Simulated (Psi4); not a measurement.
## Run report: C4H8S2 (charge +1), single-point calculation (part 1 of 3)

System: C4H8S2 (1,3-dithiane), charge +1, multiplicity 2.
Method: HF/STO-3G, UHF (Psi4 1.11).

The geometry is that of the parent species in another charge or spin state. The geometry comes from this level: PBE0-D4/def2-TZVP.

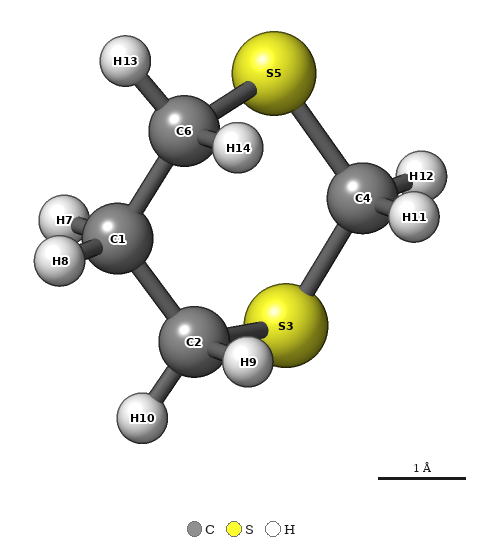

**Figure 1.** The input geometry (ball-and-stick view, seen at a tilt; atoms are numbered from 1 in the order of the input). Bond lengths as drawn: C–C 1.52 Å, C–H 1.09 to 1.10 Å and C–S 1.80 Å.

**Input (job.json)**
```
{
 "schema_name": "qcschema_input",
 "schema_version": 1,
 "molecule": {
  "schema_name": "qcschema_molecule",
  "schema_version": 2,
  "symbols": ["C", "C", "S", "C", "S", "C", "H", "H", "H", "H", "H", "H", "H", "H"],
  "geometry": [2.37512118, 0.0759292, -0.37195479, 0.78680637, 2.46662172, -0.32268963, -2.1286442, 2.24650642, -2.07790505, -3.51192372, -0.38550413, -0.43221816, -1.71226194, -3.26610815, -0.54435451, 1.13508289, -2.14415885, 0.95998087, 2.79981823, -0.436111, -2.32784023, 4.17527428, 0.47530391, 0.57487358, 0.35891568, 3.01381081, 1.62762111, 1.80992299, 4.0357747, -1.18763618, -3.8825746, 0.13332018, 1.53345606, -5.31772711, -0.77599714, -1.34557949, 2.39983879, -3.77417991, 0.98501974, 0.71233226, -1.66520776, 2.92926447],
  "molecular_charge": 1,
  "molecular_multiplicity": 2,
  "fix_symmetry": "c1"
 },
 "driver": "energy",
 "model": {
  "method": "hf",
  "basis": "STO-3G"
 },
 "keywords": {
  "reference": "uhf",
  "puream": true,
  "e_convergence": 1e-09,
  "d_convergence": 1e-08,
  "scf_type": "pk",
  "maxiter": 100,
  "scf_properties": ["MAYER_INDICES", "WIBERG_LOWDIN_INDICES", "LOWDIN_CHARGES"]
 }
}
```

Launched with:
```bash
psi4 --qcschema job.json -n 1 --memory 2200MB
```

**What the program printed**
```
Psi4 1.11 release

   => Loading Basis Set <=

    Name: STO-3G
    Role: ORBITAL
    Keyword: BASIS

         ---------------------------------------------------------
                                   SCF
                              UHF Reference
                        1 Threads,   2098 MiB Core
         ---------------------------------------------------------

  ==> Geometry <==

    Molecular point group: c1
    Full point group: C1

    Geometry (in Bohr), charge = 1, multiplicity = 2:

       Center              X                  Y                   Z               Mass
    ------------   -----------------  -----------------  -----------------  -----------------
         C            3.294244299159     0.337827254731     0.319928378650    12.000000000000
         C            1.705929489159     2.728519774731     0.369193538650    12.000000000000
         S           -1.209521080841     2.508404474731    -1.386021881350    31.972071174400
         C           -2.592800600841    -0.123606075269     0.259665008650    12.000000000000
         S           -0.793138820841    -3.004210095269     0.147528658650    31.972071174400
         C            2.054206009159    -1.882260795269     1.651864038650    12.000000000000
         H            3.718941349159    -0.174212945269    -1.635957061350     1.007825032230
         H            5.094397399159     0.737201964731     1.266756748650     1.007825032230
         H            1.278038799159     3.275708864731     2.319504278650     1.007825032230
         H            2.729046109159     4.297672754731    -0.495753011350     1.007825032230
         H           -2.963451480841     0.395218234731     2.225339228650     1.007825032230
         H           -4.398603990841    -0.514099085269    -0.653696321350     1.007825032230
         H            3.318961909159    -3.512281855269     1.676902908650     1.007825032230
         H            1.631455379159    -1.403309705269     3.621147638650     1.007825032230

  Running in c1 symmetry.

  Rotational constants: A =      0.11084  B =      0.07842  C =      0.05039 [cm^-1]
  Rotational constants: A =   3322.83858  B =   2351.05413  C =   1510.72217 [MHz]
  Nuclear repulsion =  379.740440818561353

  Charge       = 1
  Multiplicity = 2
  Electrons    = 63
  Nalpha       = 32
  Nbeta        = 31

  ==> Algorithm <==

  SCF Algorithm Type is PK.
  DIIS enabled.
  MOM disabled.
  Fractional occupation disabled.
  Guess Type is SAD.
  Energy threshold   = 1.00e-09
  Density threshold  = 1.00e-08
  Integral threshold = 1.00e-12

  ==> Primary Basis <==

  Basis Set: STO-3G
    Blend: STO-3G
    Number of shells: 30
    Number of basis functions: 46
    Number of Cartesian functions: 46
    Spherical Harmonics?: true
    Max angular momentum: 1

  ==> Integral Setup <==

  Using in-core PK algorithm.
   Calculation information:
      Number of atoms:                  14
      Number of AO shells:              30
      Number of primitives:             90
      Number of atomic orbitals:        46
      Number of basis functions:        46

      Integral cutoff                 1.00e-12
      Number of threads:                 1

  Performing in-core PK
  Using 1169642 doubles for integral storage.
  We computed 94768 shell quartets total.
  Whereas there are 108345 unique shell quartets.

  ==> DiskJK: Disk-Based J/K Matrices <==

    J tasked:                  Yes
    K tasked:                  Yes
    wK tasked:                  No
    Memory [MiB]:             1573
    Schwarz Cutoff:          1E-12

  Minimum eigenvalue in the overlap matrix is 2.0632104044E-01.
  Reciprocal condition number of the overlap matrix is 8.2097193513E-02.
    Using symmetric orthogonalization.

  ==> Pre-Iterations <==

  SCF Guess: Superposition of Atomic Densities via on-the-fly atomic UHF (no occupation information).

   -------------------------
    Irrep   Nso     Nmo
   -------------------------
     A         46      46
   -------------------------
    Total      46      46
   -------------------------

  ==> Iterations <==

                        Total Energy        Delta E     RMS |[F,P]|

   @UHF iter SAD:  -936.30899234436106   -9.36309e+02   0.00000e+00
   @UHF iter   1:  -940.37218256624635   -4.06319e+00   7.51159e-03 DIIS/ADIIS
   @UHF iter   2:  -940.44961083381975   -7.74283e-02   2.61945e-03 DIIS/ADIIS
   @UHF iter   3:  -940.45983395787812   -1.02231e-02   4.90345e-04 DIIS/ADIIS
   @UHF iter   4:  -940.46096771965540   -1.13376e-03   2.24417e-04 DIIS/ADIIS
   @UHF iter   5:  -940.46135441478907   -3.86695e-04   1.35531e-04 DIIS/ADIIS
   @UHF iter   6:  -940.46156148136311   -2.07067e-04   5.48594e-05 DIIS
   @UHF iter   7:  -940.46160112798907   -3.96466e-05   2.30174e-05 DIIS
   @UHF iter   8:  -940.46160823970604   -7.11172e-06   7.55806e-06 DIIS
   @UHF iter   9:  -940.46160891638760   -6.76682e-07   3.10021e-06 DIIS
   @UHF iter  10:  -940.46160901188637   -9.54988e-08   1.23338e-06 DIIS
   @UHF iter  11:  -940.46160902309759   -1.12112e-08   5.31676e-07 DIIS
   @UHF iter  12:  -940.46160902498536   -1.88777e-09   2.38509e-07 DIIS
   @UHF iter  13:  -940.46160902552981   -5.44446e-10   1.60769e-07 DIIS
   @UHF iter  14:  -940.46160902578720   -2.57387e-10   1.81613e-07 DIIS
   @UHF iter  15:  -940.46160902525810    5.29099e-10   9.85821e-08 DIIS
   @UHF iter  16:  -940.46160902515339    1.04706e-10   3.86718e-08 DIIS
   @UHF iter  17:  -940.46160902515624   -2.84217e-12   1.42407e-08 DIIS
   @UHF iter  18:  -940.46160902515635   -1.13687e-13   5.37711e-09 DIIS
  Energy and wave function converged.

  ==> Post-Iterations <==

   @Spin Contamination Metric:   2.716827088E-02
   @S^2 Expected:                7.500000000E-01
   @S^2 Observed:                7.771682709E-01
   @S   Expected:                5.000000000E-01
   @S   Observed:                5.000000000E-01

    Orbital Energies [Eh]
    ---------------------

    Alpha Occupied:

       1A    -91.096664     2A    -91.096660     3A    -11.292853
       4A    -11.269789     5A    -11.269717     6A    -11.261727
       7A     -8.984303     8A     -8.984139     9A     -6.624131
      10A     -6.623827    11A     -6.613068    12A     -6.613011
      13A     -6.610272    14A     -6.610241    15A     -1.321564
      16A     -1.216083    17A     -1.206677    18A     -1.028007
      19A     -1.026660    20A     -0.932597    21A     -0.820695
      22A     -0.797106    23A     -0.766185    24A     -0.762551
      25A     -0.712825    26A     -0.701639    27A     -0.676786
      28A     -0.662694    29A     -0.596749    30A     -0.591006
      31A     -0.549804    32A     -0.541054

    Alpha Virtual:

      33A      0.151020    34A      0.210063    35A      0.231319
      36A      0.241482    37A      0.403321    38A      0.453143
      39A      0.454258    40A      0.465732    41A      0.498000
      42A      0.518513    43A      0.525056    44A      0.575554
      45A      0.583882    46A      0.596115

    Beta Occupied:

       1A    -91.091482     2A    -91.091478     3A    -11.295442
       4A    -11.271203     5A    -11.271129     6A    -11.260458
       7A     -8.976799     8A     -8.976681     9A     -6.610085
      10A     -6.610037    11A     -6.607513    12A     -6.607483
      13A     -6.595244    14A     -6.594927    15A     -1.304445
      16A     -1.201715    17A     -1.187260    18A     -1.015169
      19A     -0.999333    20A     -0.918316    21A     -0.820009
      22A     -0.793627    23A     -0.756790    24A     -0.755234
      25A     -0.699843    26A     -0.670947    27A     -0.669371
      28A     -0.659976    29A     -0.582003    30A     -0.581428
      31A     -0.412105

    Beta Virtual:

      32A     -0.180627    33A      0.167225    34A      0.219420
      35A      0.241315    36A      0.255175    37A      0.403571
      38A      0.452745    39A      0.456529    40A      0.465807
      41A      0.498441    42A      0.518884    43A      0.526038
      44A      0.577669    45A      0.584371    46A      0.596051

    Final Occupation by Irrep:
              A
    DOCC [    31 ]
    SOCC [     1 ]
    NA   [    32 ]
    NB   [    31 ]

  @UHF Final Energy:  -940.46160902515635

   => Energetics <=

    Nuclear Repulsion Energy =            379.7404408185613534
    One-Electron Energy =               -2041.6554814505448121
    Two-Electron Energy =                 721.4534316068270527
    Total Energy =                       -940.4616090251563492

  UHF NO Occupations:
  HONO-2 :   30  A 1.9994273
  HONO-1 :   31  A 1.9877043
  HONO-0 :   32  A 1.0000000
  LUNO+0 :   33  A 0.0122957
  LUNO+1 :   34  A 0.0005727
  LUNO+2 :   35  A 0.0005240
  LUNO+3 :   36  A 0.0001289

Computation Completed

Properties will be evaluated at   0.000000,   0.000000,   0.000000 [a0]

Properties computed using the SCF density matrix

 Multipole Moments:

 ------------------------------------------------------------------------------------
     Multipole            Electronic (a.u.)      Nuclear  (a.u.)        Total (a.u.)
 ------------------------------------------------------------------------------------

 L = 1.  Multiply by 2.5417464519 to convert [e a0] to [Debye]
 Dipole X            :         -5.1710570            5.1357022           -0.0353548
 Dipole Y            :         -1.4226283            1.5318893            0.1092609
 Dipole Z            :         -3.7099371            4.1122586            0.4023215
 Magnitude           :                                                    0.4183904

 ------------------------------------------------------------------------------------
  Lowdin Charges: (a.u.)
   Center  Symbol    Alpha    Beta     Spin     Total
       1     C     3.03897  2.99512  0.04386 -0.03409
       2     C     3.03743  3.08174 -0.04431 -0.11917
       3     S     8.03583  7.49353  0.54230  0.47064
       4     C     3.07818  3.13631 -0.05814 -0.21449
       5     S     8.03583  7.49353  0.54229  0.47064
       6     C     3.03743  3.08174 -0.04431 -0.11917
       7     H     0.47281  0.47582 -0.00301  0.05137
       8     H     0.46133  0.46568 -0.00435  0.07299
       9     H     0.47348  0.46750  0.00598  0.05903
      10     H     0.46484  0.46063  0.00421  0.07454
      11     H     0.46665  0.46467  0.00198  0.06868
      12     H     0.45893  0.45561  0.00332  0.08546
      13     H     0.46484  0.46063  0.00421  0.07454
      14     H     0.47348  0.46750  0.00598  0.05903

  Total alpha = 32.00000, Total beta = 31.00000, Total charge =  1.00000

  Mayer Bond Indices:

  Total Bond Index:
  Irrep: 1 Size: 14 x 14

                 1                   2                   3                   4                   5

    1     0.00000000000000     0.98303111043275     0.02213751008902     0.00192302202594     0.02213752333064
    2     0.98303111043275     0.00000000000000     0.97404623831606     0.01183826460867     0.00382338920622
    3     0.02213751008902     0.97404623831606     0.00000000000000     0.96236454214779     0.37100759476125
    4     0.00192302202594     0.01183826460867     0.96236454214779     0.00000000000000     0.96236304341528
    5     0.02213752333064     0.00382338920622     0.37100759476125     0.96236304341528     0.00000000000000
    6     0.98303281520690     0.00542846010896     0.00382335294545     0.01183817939485     0.97404453335702
    7     0.96800272513810     0.00290721424954     0.00133917809511     0.00001151473884     0.00133923801857
    8     0.95814256884964     0.00198212818129     0.01029745979228     0.00004905405484     0.01029777266841
    9     0.00228495763228     0.96105766035301     0.00999488276596     0.00110301340890     0.00447661522470
   10     0.00094500192925     0.96438763398000     0.00477961675789     0.00498127895807     0.00045664493378
   11     0.00004029525500     0.00072541141556     0.01319467195341     0.95618646560676     0.01319450825347
   12     0.00002148179593     0.00531638818677     0.00283290371383     0.96330344334717     0.00283281488990
   13     0.00094507748838     0.00598068766526     0.00045668198305     0.00498117717949     0.00477971358232
   14     0.00228498879318     0.00125309971205     0.00447643851322     0.00110296976733     0.00999460891834

                 6                   7                   8                   9                  10
```

The Psi4 run behind this (14 atoms in its input) took 2.1 s of wall time on one thread of Intel Xeon Platinum 8581C (Emerald Rapids). The host was shared with other jobs, which can slow a run.
